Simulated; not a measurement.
# H on Pt(111): the work function

The potential energy of an electron, averaged over planes parallel to the surface, for a clean slab of Pt(111) and one with H on its upper face (PBE). Zero is each slab's Fermi level.

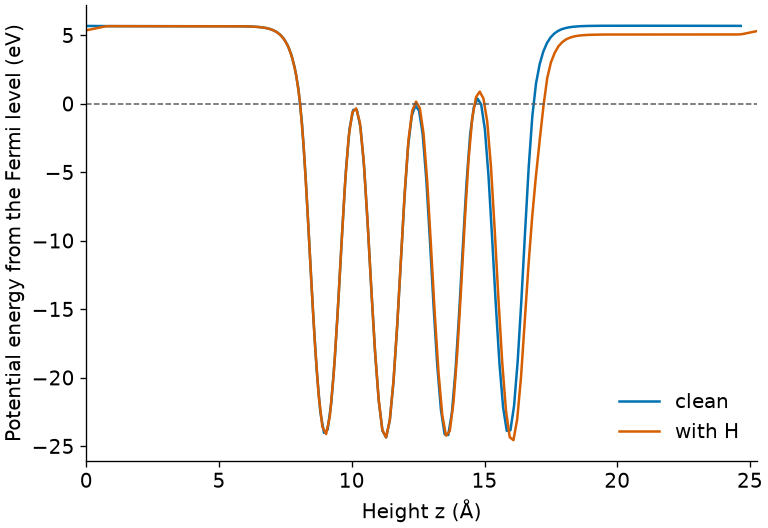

There is one H atom to 6.7 Å² of surface. H lowers the work function of the covered face from 5.70 to 5.06 eV; the bare lower face of the same slab stays at 5.67 eV. A drop means that the layer carries a dipole with its positive end outwards, of 0.02 e Å for each adsorbate. The slopes at the cell's edges are the counter-step of the dipole correction.

Unless a measurement is named, the values are calculated.

Wall times of the underlying runs (relaxation of atoms, PBE, k-mesh 12×12×1, cutoff 420 eV), all on 4 threads of Arm Neoverse V1, shared host:

| formula | atoms | wall time |
| --- | --- | --- |
| Pt | 4 | 18 s |
| HPt4 | 5 | 30 s |
